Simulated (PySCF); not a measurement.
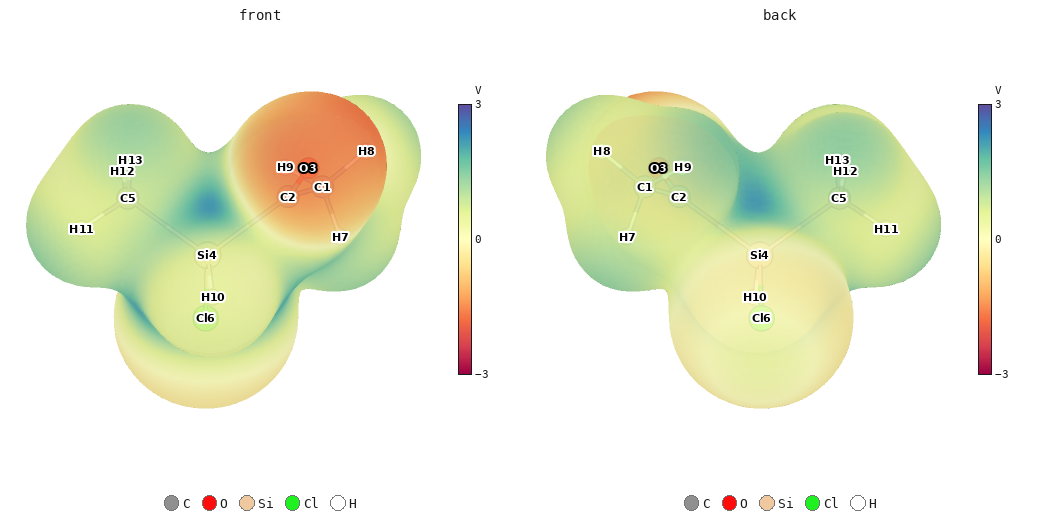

*C$_{3}$H$_{7}$ClOSi. The electrostatic potential painted on the density surface at 0.004 e/bohr³, seen from the front and from behind; the colour scale runs from red (negative) to blue (positive).*

Geometry: GFN2-xTB.

Computed with PBE0/pcSseg-1, SCF density, gas phase, non-relativistic in PySCF.

```xyz
13

C    -1.9766   -0.4423   -0.4755
C    -1.0237   -0.0006    0.6006
O    -1.2334   -0.2070    1.7741
Si    0.6108    0.8983    0.0820
C     2.0245   -0.3695    0.1110
Cl    0.3908    1.6320   -1.7977
H    -2.3115    0.4307   -1.0323
H    -2.8317   -0.9627   -0.0502
H    -1.4528   -1.0931   -1.1732
H     0.8422    2.0060    1.0044
H     2.9804    0.1084   -0.0867
H     1.8867   -1.1459   -0.6386
H     2.0899   -0.8537    1.0806
```

Question: Which sites attract a positive test charge, and which a negative one?

Answer: A positive charge is drawn to the negative regions and a negative charge to the positive ones. The most negative region (about −1.7 V) lies over O3, the most positive (about +2.1 V) over Si4. O3 is a likely acceptor of a hydrogen bond.

Question: What dipole moment does the calculation give?

Answer: Its dipole moment is 1.62 D.

Time and hardware: the PBE0/pcSseg-1 NMR shielding run behind this (13 atoms in its input) took 40 s (wall time) on one thread of Arm Neoverse N1, with a peak memory of 0.71 GiB. The host was shared with other jobs, which can slow a run.
